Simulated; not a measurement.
# Li2O (111) on Zr(0001): work function and capacitance, part 4 of 6

Aim: how a film of Li2O (111) changes the work function of Zr(0001), and how thick it looks to a field.

Plane-wave DFT, LDA, built-in PAW.

So far. Step 6 (Field on, atoms free, 7 atoms, units 1, field 0.1 V/Å): The dipole is 0.189 e·Å. Step 7 (Relaxing in the field, 7 atoms, units 1, field -0.1 V/Å): The dipole is 0.0154 e·Å.

## (8) Film on the metal, relaxed, 10 atoms, units 2

System of this step: 2 units of Li2O (111) on Zr(0001). The cell holds 10 atoms: 4 Zr, 4 Li and 2 O. Its edges and angles: a = 3.267 Å, b = 3.267 Å, c = 32.195 Å, α = 90.0°, β = 90.0°, γ = 120.0°. Regions: metal, 4 atoms (4 Zr); film, 6 atoms (4 Li and 2 O). Vacuum lies along c.

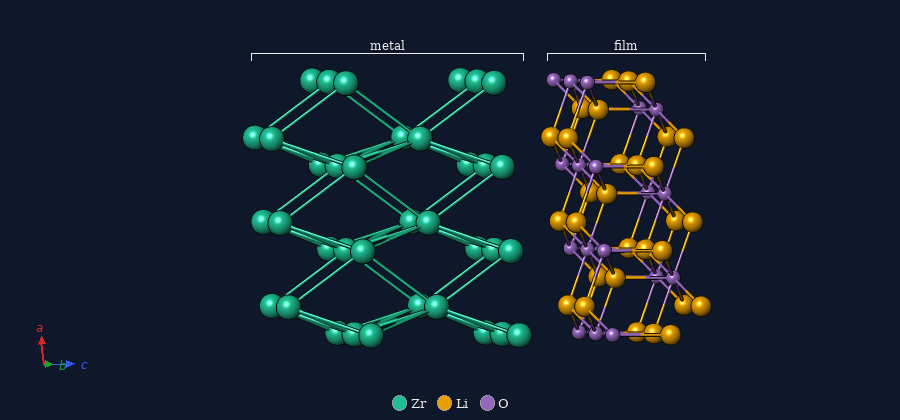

The cell of this step (zirconium teal, lithium orange, oxygen purple). Bonds to atoms that aren't drawn are left out. 3×2×1 cells are drawn. Some periodic images of atoms are drawn too.

The next thickness, treated alike, to see whether the work function has settled and what the added layers screen.

The input, input.yaml:

```yaml
crystal:
  lattice:
    - [3.26683333, 0.0, 0.0]
    - [-1.63341666, 2.82916065, 0.0]
    - [0.0, 0.0, 32.194626798]
  atoms:
    - { symbol: Zr, position: [0.33333333, 0.66666667, 0.279549754] }
    - { symbol: Zr, position: [0.0, 0.0, 0.3587388422] }
    - { symbol: Zr, position: [0.33333333, 0.66666667, 0.4379279305] }
    - { symbol: Zr, position: [0.0, 0.0, 0.5171170188] }
    - { symbol: Li, position: [0.3333333333, 0.6666666667, 0.5961736893] }
    - { symbol: O, position: [0.9999999933, 6.7e-09, 0.6168864487] }
    - { symbol: Li, position: [0.6666666633, 0.3333333367, 0.6375992082] }
    - { symbol: Li, position: [0.9999999933, 6.7e-09, 0.6790247271] }
    - { symbol: O, position: [0.6666666633, 0.3333333367, 0.6997374866] }
    - { symbol: Li, position: [0.3333333333, 0.6666666667, 0.720450246] }
kpoints:
  mp_grid: { grid: [12, 12, 1] }
hamiltonian:
  xc: lda
scf:
  occupations: { method: fermi_dirac, width: 0.1 }
  convergence: { dr2_threshold: 1.0e-09 }
efield:
  axis: 3
  dipole_correction: true
  ramp_position: 0.97
  ramp_width: 0.06
relax:
  f_tol: 0.005
  max_steps: 90
  constraints: [{ sites: [0, 1] }]
output:
  dos: { projected: true, e_range: [-8, 6] }
  bader: true
  write_potential: true
  write_density: true
  volumetric_format: npy
  elf: true
```

Launch:

```console
$ dft run input.yaml --threads 4 --pin off --max-ram 8192MiB --backend cpu --events-out ev --progress --plain --runs-dir out
```

Numbers of over 12 decimals in the logs are rounded to 6 here.

The log of the run:

```text
[...]
Crystal: 10 atoms, lattice volume = 297.555 Å³
Basis set: ecut = 420 eV, 5915 PW (Γ)
Bands: 46, of which v1, the nominal top of the filled ones, is band 36 counted from 1 (35 counted from 0)
Symmetry: 6 space group operations
[...]
k-points: 19 of 144 (time reversal used)
[...]
SCF iter   1: F=—  HF=-18230.908143 eV  |F-HF|=—  |Δ(HF+E_count)|=         —  Δρ=7.32e-3  dr2=3.45e-1  ethr=1.77e-3  p=0.092 e·Å  D=5.62e-2 V/Å  ΔV_dip=-1.81 eV  dr2_dipole=1.02e-1  V_vac-E_F(+/−)=2.44/4.25 eV  ⟨swp⟩=8.7  Hψ=3698  notcnv=0
[...]
SCF iter  14: F=-18230.861178 eV  HF=-18230.861178 eV  |F-HF|=3.64e-11  |Δ(HF+E_count)|=  1.31e-10  Δρ=2.03e-7  dr2=1.27e-10  ethr=1.39e-12  p=0.117 e·Å  D=7.09e-2 V/Å  ΔV_dip=-2.28 eV  dr2_dipole=1.00e-12  V_vac-E_F(+/−)=2.08/4.37 eV  ⟨swp⟩=7.8  Hψ=4500  notcnv=0
SCF 1 converged in 14 iterations: F = -18230.861178 eV  dr2 = 1.27e-10
[...]
relax step   1: F+E_penalty+E_count = -18230.86117767 eV  Δ(F+E_penalty+E_count) = +0.000e0 eV  max|allowed force component| = 4.273e-1 eV/Å  Δτ_max = 0.0000 Å  (14 SCF iters, accepted)
[...]
SCF iter   1: F=—  HF=-18231.117070 eV  |F-HF|=—  |Δ(HF+E_count)|=         —  Δρ=9.76e-3  dr2=6.72e0  ethr=3.10e-3  p=0.117 e·Å  D=7.09e-2 V/Å  ΔV_dip=-2.28 eV  dr2_dipole=1.66e0  V_vac-E_F(+/−)=2.14/4.42 eV  ⟨swp⟩=5.3  Hψ=2434  notcnv=0
[...]
SCF iter  19: F=-18230.938774 eV  HF=-18230.938774 eV  |F-HF|=1.60e-10  |Δ(HF+E_count)|=   1.56e-9  Δρ=4.19e-7  dr2=6.94e-10  ethr=1.39e-12  p=0.111 e·Å  D=6.73e-2 V/Å  ΔV_dip=-2.17 eV  dr2_dipole=2.37e-14  V_vac-E_F(+/−)=2.19/4.36 eV  ⟨swp⟩=8.1  Hψ=4607  notcnv=0
SCF 2 converged in 19 iterations: F = -18230.938774 eV  dr2 = 6.94e-10
relax step   2: F+E_penalty+E_count = -18230.93877355 eV  Δ(F+E_penalty+E_count) = -7.760e-2 eV  max|allowed force component| = 2.885e-1 eV/Å  Δτ_max = 0.1933 Å  (19 SCF iters, accepted)
[...]
SCF iter  16: F=-18231.001816 eV  HF=-18231.001816 eV  |F-HF|=1.38e-10  |Δ(HF+E_count)|=  3.78e-10  Δρ=2.62e-7  dr2=2.19e-10  ethr=1.39e-12  p=0.120 e·Å  D=7.30e-2 V/Å  ΔV_dip=-2.35 eV  dr2_dipole=9.69e-12  V_vac-E_F(+/−)=2.01/4.36 eV  ⟨swp⟩=6.8  Hψ=5256  notcnv=0
SCF 3 converged in 16 iterations: F = -18231.001816 eV  dr2 = 2.19e-10
relax step   3: F+E_penalty+E_count = -18231.00181607 eV  Δ(F+E_penalty+E_count) = -6.304e-2 eV  max|allowed force component| = 1.417e-1 eV/Å  Δτ_max = 0.1939 Å  (16 SCF iters, accepted)
[...]
relax step   4: F+E_penalty+E_count = -18231.06152746 eV  Δ(F+E_penalty+E_count) = -5.971e-2 eV  max|allowed force component| = 1.072e-1 eV/Å  Δτ_max = 0.1976 Å  (17 SCF iters, accepted)
[...]
relax step   5: F+E_penalty+E_count = -18231.10566878 eV  Δ(F+E_penalty+E_count) = -4.414e-2 eV  max|allowed force component| = 1.375e-1 eV/Å  Δτ_max = 0.1920 Å  (20 SCF iters, accepted)
[...]
relax step   6: F+E_penalty+E_count = -18231.12406657 eV  Δ(F+E_penalty+E_count) = -1.840e-2 eV  max|allowed force component| = 2.319e-1 eV/Å  Δτ_max = 0.1946 Å  (24 SCF iters, accepted)
[...]
relax step   7: F+E_penalty+E_count = -18231.13361958 eV  Δ(F+E_penalty+E_count) = -9.553e-3 eV  max|allowed force component| = 5.319e-2 eV/Å  Δτ_max = 0.1140 Å  (18 SCF iters, accepted)
[...]
relax step   8: F+E_penalty+E_count = -18231.13429120 eV  Δ(F+E_penalty+E_count) = -6.716e-4 eV  max|allowed force component| = 2.445e-2 eV/Å  Δτ_max = 0.0235 Å  (11 SCF iters, accepted)
SCF iter   1: F=—  HF=-18231.134443 eV  |F-HF|=—  |Δ(HF+E_count)|=         —  Δρ=1.62e-4  dr2=1.20e-3  ethr=1.00e-5  p=0.128 e·Å  D=7.75e-2 V/Å  ΔV_dip=-2.50 eV  dr2_dipole=2.91e-5  V_vac-E_F(+/−)=1.87/4.37 eV  ⟨swp⟩=2.0  Hψ=1479  notcnv=0
[...]
SCF iter   9: F=-18231.134355 eV  HF=-18231.134355 eV  |F-HF|=1.42e-10  |Δ(HF+E_count)|=  3.13e-10  Δρ=2.50e-7  dr2=4.09e-10  ethr=1.39e-12  p=0.127 e·Å  D=7.75e-2 V/Å  ΔV_dip=-2.49 eV  dr2_dipole=1.08e-11  V_vac-E_F(+/−)=1.87/4.37 eV  ⟨swp⟩=6.3  Hψ=5435  notcnv=0
SCF 9 converged in 9 iterations: F = -18231.134355 eV  dr2 = 4.09e-10
relax step   9: F+E_penalty+E_count = -18231.13435506 eV  Δ(F+E_penalty+E_count) = -6.386e-5 eV  max|allowed force component| = 4.105e-3 eV/Å  Δτ_max = 0.0035 Å  (9 SCF iters, accepted)
[...]
SCF converged after 9 iterations
Free energy (F): -18231.134355 eV
[...]
Internal energy: -18230.893550 eV  (E = F + TS)
E sigma→0 (E₀):  -18231.013953 eV
Entropy (-TS):   -0.240805 eV (-24.080 meV/atom)
Fermi energy:    3.771739 eV
Dipole field:    D = 0.077489 V/Å  (p = 0.127422 e·Å, saw-weighted, corrected)
Work function:   Φ+ = 1.8708 eV   Φ− = 4.3656 eV
[...]
--- Forces (eV/Å), atoms counted from 1 ---
  atom   1  Zr     0.00000000    -0.00000000     0.78613428
  atom   2  Zr    -0.00000000     0.00000000    -0.78648962
  atom   3  Zr    -0.00000000     0.00000000     0.00046143
  atom   4  Zr     0.00000000    -0.00000000     0.00046818
  atom   5  Li     0.00000000     0.00000000    -0.00130489
  atom   6  O     -0.00000000    -0.00000000    -0.00009333
  atom   7  Li    -0.00000000    -0.00000000     0.00383553
  atom   8  Li     0.00000000     0.00000000     0.00141734
  atom   9  O     -0.00000000     0.00000000    -0.00006334
  atom  10  Li    -0.00000000    -0.00000000    -0.00410517
  max |Σ_I F_I| component: 2.60e-4 eV/Å
--- Band table (eV; the first three rows and the last of 19) ---
  k-point 0: bands = [... 32 lower, 3.7383, 3.7604, 4.3740, 4.4755, 4.4755, 4.5177, 4.5177, 4.7336, ... 6 higher]
  k-point 1: bands = [... 32 lower, 3.6825, 3.8705, 4.0558, 4.2570, 4.3235, 4.4070, 4.6050, 4.6625, ... 6 higher]
  k-point 2: bands = [... 32 lower, 3.3395, 3.5306, 3.7026, 3.9590, 4.1212, 4.2200, 4.4480, 4.8260, ... 6 higher]
  k-point 18: bands = [... 32 lower, 2.6762, 3.0295, 3.2107, 3.5358, 3.8625, 3.9055, 3.9544, 4.0571, ... 6 higher]
--- Relaxed structure (9 steps of the walk, 9 accepted, 0 SCFs on fresh bases) ---
  F+E_penalty+E_count = -18231.13435506 eV   max|allowed force component| = 4.105e-3 eV/Å
  atoms:
    - { symbol: Zr, position: [0.333333, 0.666667, 0.279550] }
    - { symbol: Zr, position: [0, -2.0674095212861935e-17, 0.358739] }
    - { symbol: Zr, position: [0.333333, 0.666667, 0.436342] }
    - { symbol: Zr, position: [-9.108507674477428e-19, -1.703069213470684e-17, 0.512791] }
    - { symbol: Li, position: [0.333333, 0.666667, 0.575810] }
    - { symbol: O, position: [1.0, 1.0119787998158457e-17, 0.589707] }
    - { symbol: Li, position: [0.666667, 0.333333, 0.609122] }
    - { symbol: Li, position: [1.0, 1.1632572711932693e-17, 0.650050] }
    - { symbol: O, position: [0.666667, 0.333333, 0.668904] }
    - { symbol: Li, position: [0.333333, 0.666667, 0.688735] }
--- Bader charges: 10 sites ---
  site symbol  charge [e]  shift [e] shared [e]
     0     Zr     -0.0749     0.0000    -0.0749
     1     Zr      0.0871     0.0000     0.0868
     2     Zr     -0.0360     0.0000    -0.0374
     3     Zr      0.0728     0.0001     0.0691
     4     Li      0.8078     0.0010     0.8078
     5      O     -1.6583     0.0020    -1.6583
     6     Li      0.8362     0.0012     0.8362
     7     Li      0.8374     0.0011     0.8374
     8      O     -1.7255     0.0020    -1.7255
     9     Li      0.8587     0.0008     0.8587
  maxima off the nuclei: 1, with 0.0054 electrons
  on the straight line to a nucleus their density falls by 1.1e-6 of itself; PAW files or a low cutoff
  can make one that falls by little (a run on other files and one at a higher cutoff tell): if they did, read the shared
  charge, to which what the maxima have on the atom's side is counted
  estimated error of the sums over rays = 4.5e-4 e
```

Run time: 99 s. Hardware: 4 threads of Arm Neoverse V1, shared host; peak memory 0.79 GiB.

The steps of the relaxation:

```
step  energy less that of the first step (eV)  largest force component (eV/Å)
   1                                   0.0000                          0.4273
   2                                  -0.0776                          0.2885
   3                                  -0.1406                          0.1417
   4                                  -0.2003                          0.1072
   5                                  -0.2445                          0.1375
   6                                  -0.2629                          0.2319
   7                                  -0.2724                          0.0532
   8                                  -0.2731                          0.0245
   9                                  -0.2732                          0.0041
```

The run keeps the 6 symmetry operations that it works with, so distortions that break them were not tested.

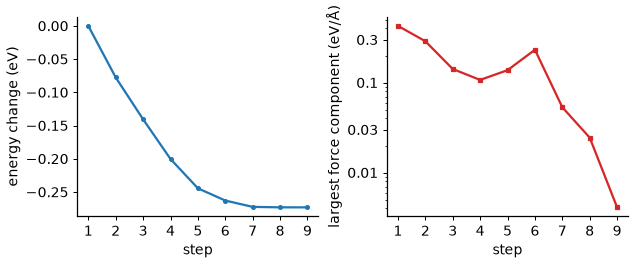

Energy and largest force along the relaxation.

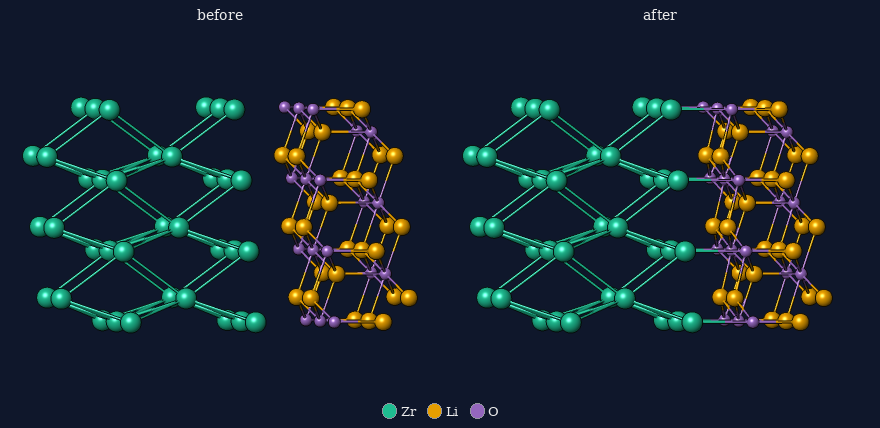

The structure before and after the relaxation, drawn at the same scale. Bonds to atoms that aren't drawn are left out.

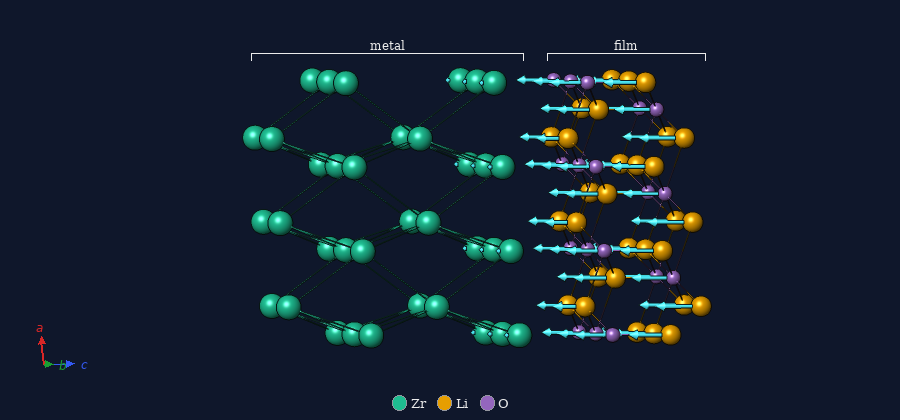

Displacements in the relaxation, exaggerated; the longest in the cell stands for 1.02 Å. Bonds to atoms that aren't drawn are left out. 3×2×1 cells are drawn. Some periodic images of atoms are drawn too.

The atoms that moved most (Å):

```
atom     dx     dy      dz  length
Li10  0.000  0.000  -1.021   1.021
  O9  0.000  0.000  -0.993   0.993
 Li8  0.000  0.000  -0.933   0.933
 Li7  0.000  0.000  -0.917   0.917
  O6  0.000  0.000  -0.875   0.875
 Li5  0.000  0.000  -0.656   0.656
 Zr4  0.000  0.000  -0.139   0.139
 Zr3  0.000  0.000  -0.051   0.051
```

This step gave:

| Item | Value |
| --- | --- |
| energy at zero smearing | -18231.0140 eV |
| work function, upper face | 1.871 eV |
| work function, lower face | 4.366 eV |
| dipole along the normal | 0.1274 e·Å |
| step between the vacuum levels | -2.495 eV |

The density of states has structure finer than the step of the table below, so its rows give means over 0.5 eV, whole bins alone (the curve runs from -8 to 1.37 eV). Peaks (eV: height): -4.91: 14.0, -4.11: 12.5, -3.89: 16.0, -0.74: 13.2, 0.00: 13.4, 1.02: 11.7, 1.16: 23.0.

The density of states by energy, zero at the Fermi level; means over each step:

```
energy (eV)  density of states (states/eV a cell)
       -6.5                                     0
       -6.0                                  2.41
       -5.5                                  3.11
       -5.0                                  7.15
       -4.5                                  4.21
       -4.0                                  6.78
       -3.5                                  1.89
       -3.0                                  1.72
       -2.5                                  4.12
       -2.0                                  5.71
       -1.5                                  3.62
       -1.0                                  4.84
       -0.5                                  5.46
        0.0                                  7.15
        0.5                                  7.72
        1.0                                  9.08
```

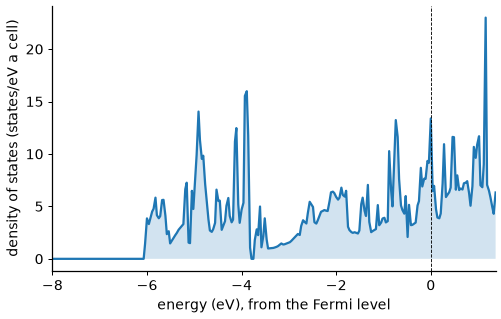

Density of states, plotted against energy.

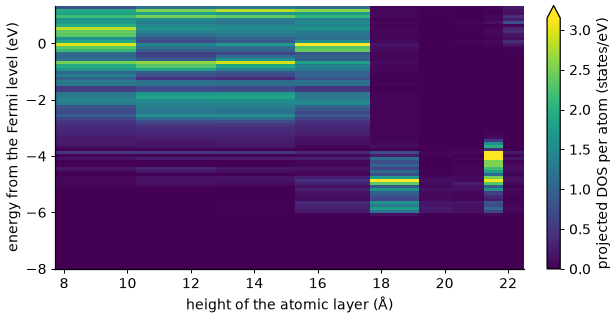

Projected DOS per atom over height of the atomic layer and energy from the Fermi level. Layers: Zr Zr Zr Zr LiO Li Li O Li from below.

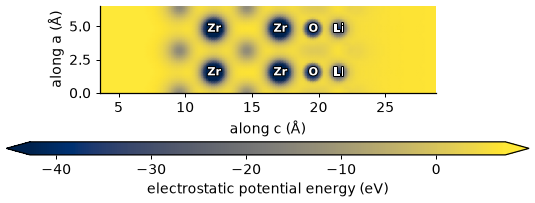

Electrostatic potential energy in the ca plane at fractional y = 0.000, with atoms of Zr and O and Li within 0.2 Å of it. With pseudopotentials it is smooth inside the atoms' cores, unlike the true potential. The map starts off the cell's origin, so that atoms lie inside it. The far vacuum is left out of the map.

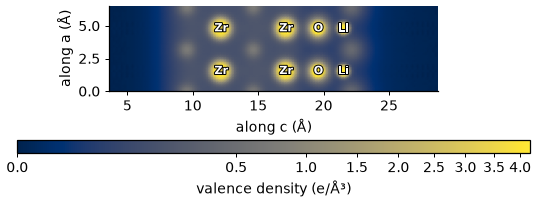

Valence density in the ca plane at fractional y = 0.000, with atoms of Zr and O and Li within 0.2 Å of it. It is the smooth field of the valence electrons, not physical close to the nuclei. The map starts off the cell's origin, so that atoms lie inside it. The colour scale is stretched toward low values. The far vacuum is left out of the map.

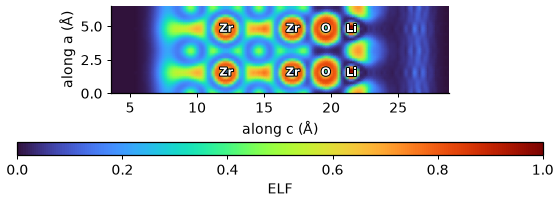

ELF in the ca plane at fractional y = 0.000, with atoms of Zr and O and Li within 0.2 Å of it. It is the smooth field of the valence electrons, not physical close to the nuclei. The map starts off the cell's origin, so that atoms lie inside it. The far vacuum is left out of the map.

The relaxation took 9 steps and lowered the energy by 0.27 eV; the largest force on the free atoms ends at 0.0041 eV/Å.

The work function is now 1.87 eV, -2.44 eV from the bare metal.

## (9) Single point, 10 atoms, units 2, field 0.1 V/Å

The input, input.yaml:

```yaml
crystal:
  lattice:
    - [3.2668333279, -2.9e-09, 0.0]
    - [-1.6334166614, 2.8291606533, 0.0]
    - [0.0, 0.0, 32.194626798]
  atoms:
    - { symbol: Zr, position: [0.3333333333, 0.6666666667, 0.279549754] }
    - { symbol: Zr, position: [0.0, 0.0, 0.3587388422] }
    - { symbol: Zr, position: [0.3333333333, 0.6666666667, 0.4363423425] }
    - { symbol: Zr, position: [0.0, 0.0, 0.5127912584] }
    - { symbol: Li, position: [0.3333333333, 0.6666666667, 0.5758100765] }
    - { symbol: O, position: [1.0, 0.0, 0.5897074457] }
    - { symbol: Li, position: [0.6666666667, 0.3333333333, 0.6091224455] }
    - { symbol: Li, position: [1.0, 0.0, 0.6500496163] }
    - { symbol: O, position: [0.6666666667, 0.3333333333, 0.6689036828] }
    - { symbol: Li, position: [0.3333333333, 0.6666666667, 0.6887345243] }
kpoints:
  mp_grid: { grid: [12, 12, 1] }
hamiltonian:
  xc: lda
scf:
  occupations: { method: fermi_dirac, width: 0.1 }
  convergence: { dr2_threshold: 1.0e-10 }
efield:
  axis: 3
  dipole_correction: true
  ramp_position: 0.97
  ramp_width: 0.06
  amplitude: 0.1
output:
  write_potential: true
  write_density: true
  volumetric_format: npy
```

The log of the run:

```text
[...]
Crystal: 10 atoms, lattice volume = 297.555 Å³
Basis set: ecut = 420 eV, 5915 PW (Γ)
Bands: 46, of which v1, the nominal top of the filled ones, is band 36 counted from 1 (35 counted from 0)
Symmetry: 6 space group operations
[...]
k-points: 19 of 144 (time reversal used)
[...]
k-point 0: bands = [... 32 lower, 3.7390, 3.7976, 4.3835, 4.4868, 4.4868, 4.5284, 4.5284, 4.7416, ... 6 higher]
  k-point 1: bands = [... 32 lower, 3.6818, 3.9130, 4.0666, 4.2671, 4.3297, 4.4186, 4.6163, 4.6733, ... 6 higher]
  k-point 2: bands = [... 32 lower, 3.3477, 3.5407, 3.7129, 3.9664, 4.1307, 4.2600, 4.4576, 4.8370, ... 6 higher]
  k-point 18: bands = [... 32 lower, 2.6871, 3.0403, 3.2213, 3.5463, 3.8742, 3.9169, 3.9652, 4.0678, ... 6 higher]
[key lines of the parts left out:]
SCF converged after 23 iterations
Free energy (F): -18231.152011 eV
Fermi energy:    3.782517 eV
Dipole field:    D = 0.137106 V/Å  (p = 0.225457 e·Å, saw-weighted, corrected)
```

It took 21 s on 4 threads; peak memory 0.79 GiB; 83 s of CPU time.

The dipole is 0.225 e·Å.

## (10) Atoms held, 10 atoms, units 2, field -0.1 V/Å

input.yaml: that of step 9 with these lines changed.

```diff
@@ -28,3 +28,3 @@
   ramp_width: 0.06
-  amplitude: 0.1
+  amplitude: -0.1
 output:
```

The log of the run:

```text
[...]
Crystal: 10 atoms, lattice volume = 297.555 Å³
Basis set: ecut = 420 eV, 5915 PW (Γ)
Bands: 46, of which v1, the nominal top of the filled ones, is band 36 counted from 1 (35 counted from 0)
Symmetry: 6 space group operations
[...]
k-points: 19 of 144 (time reversal used)
[...]
k-point 0: bands = [... 32 lower, 3.7026, 3.7471, 4.3569, 4.4566, 4.4566, 4.4993, 4.4993, 4.7177, ... 6 higher]
  k-point 1: bands = [... 32 lower, 3.6753, 3.8249, 4.0375, 4.2392, 4.3099, 4.3878, 4.5862, 4.6441, ... 6 higher]
  k-point 2: bands = [... 32 lower, 3.3236, 3.5128, 3.6847, 3.9440, 4.1040, 4.1773, 4.4309, 4.8073, ... 6 higher]
  k-point 18: bands = [... 32 lower, 2.6578, 3.0111, 3.1925, 3.5177, 3.8432, 3.8866, 3.9361, 4.0389, ... 6 higher]
[key lines of the parts left out:]
SCF converged after 26 iterations
Free energy (F): -18231.126578 eV
Fermi energy:    3.753403 eV
Dipole field:    D = 0.016882 V/Å  (p = 0.027761 e·Å, saw-weighted, corrected)
```

The job ended after 23 s (4 threads; peak memory 0.79 GiB; 91 s of CPU time).

The dipole is 0.0278 e·Å.

(Part 4 of 6 ends here.)

[Logs are printed without paths, hosts, clocks, repeated set-up lines and the standing remarks that a program may print on its own settings, such as how far it seeks lower states.]

[Hosts, paths, dates, database ids (printed as entryN), source tags and the programs' standing remarks are cut or masked in the printed files.]

[Maps of the electrostatic potential energy from the program leave out the sawtooth potential of an applied field or a dipole correction, so their vacuum need not be flat; planar profiles and work functions include it.]
